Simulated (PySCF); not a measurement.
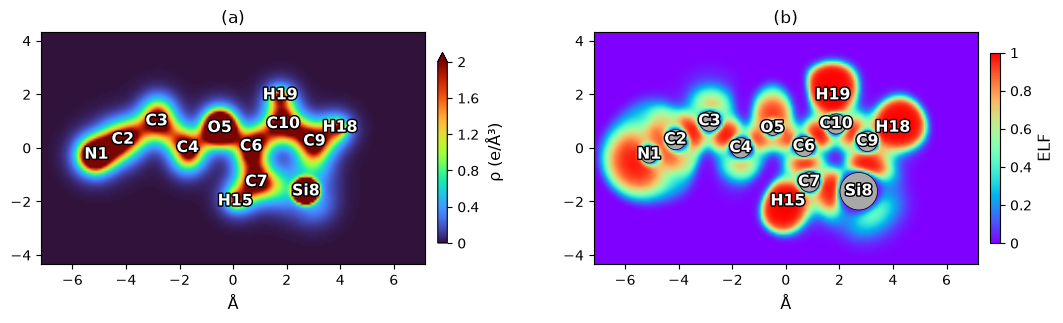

C7H9NOSi. (a) total electron density; (b) ELF on the plane of atoms O5, C6 and C7. Grey discs cover the atomic cores in the ELF map.

Geometry: GFN2-xTB.

The calculation used PBE0/pcSseg-1, SCF density, gas phase, non-relativistic (PySCF).

```xyz
19

N     4.7554    0.9806   -1.0919
C     3.9605    0.4838   -0.4386
C     2.9461   -0.1345    0.3737
C     1.5469    0.2305   -0.1311
O     0.6171   -0.4106    0.7091
C    -0.7032   -0.2212    0.4408
C    -1.2729    0.5059   -0.5352
Si   -3.1374    0.3743   -0.3863
C    -2.9157   -0.7493    1.1155
C    -1.6141   -0.9154    1.3545
H     3.0747   -1.2199    0.3451
H     3.0614    0.1991    1.4085
H     1.4184   -0.1051   -1.1703
H     1.4034    1.3202   -0.0988
H    -0.7102    1.0596   -1.2659
H    -3.7782   -0.3055   -1.5133
H    -3.8012    1.6364   -0.0558
H    -3.6741   -1.2124    1.7235
H    -1.1870   -1.5073    2.1505
```

> Interpret the plot.

The section cuts through N, C, O, Si and H sites.
C–N (1.14 Å): the density is about 3.6 e/Å³ at the midpoint; the ELF peaks at about 0.85 between the atoms (a multiple bond).
C–C (1.33 Å): ρ at the midpoint is about 2.3 e/Å³; the ELF peaks at about 0.95 between the atoms: a multiple bond.
C–O (1.36 Å): ρ is about 2.3 e/Å³ halfway, with its minimum of 2 e/Å³ about 0.5 Å from C; the ELF peaks at about 0.90 between the atoms (a shared but strongly polarised pair).
C–Si (1.87 Å): ρ is about 0.93 e/Å³ halfway; the ELF peaks at about 0.95 between the atoms; a shared electron pair.
C–H (1.08 Å): ρ at the midpoint is about 2 e/Å³; the ELF climbs to about 1 towards the hydrogen, as it does in any bond to H (a covalent bond by its length).
The ELF also peaks beside N1 and O5, away from the bonds: lone-pair regions.

Run time: the PBE0/pcSseg-1 NMR shielding run behind this (19 atoms in its input) took 63 s of wall time on one thread of Arm Neoverse V1, with a peak memory of 1 GiB. The host was shared with other jobs, which can slow a run.
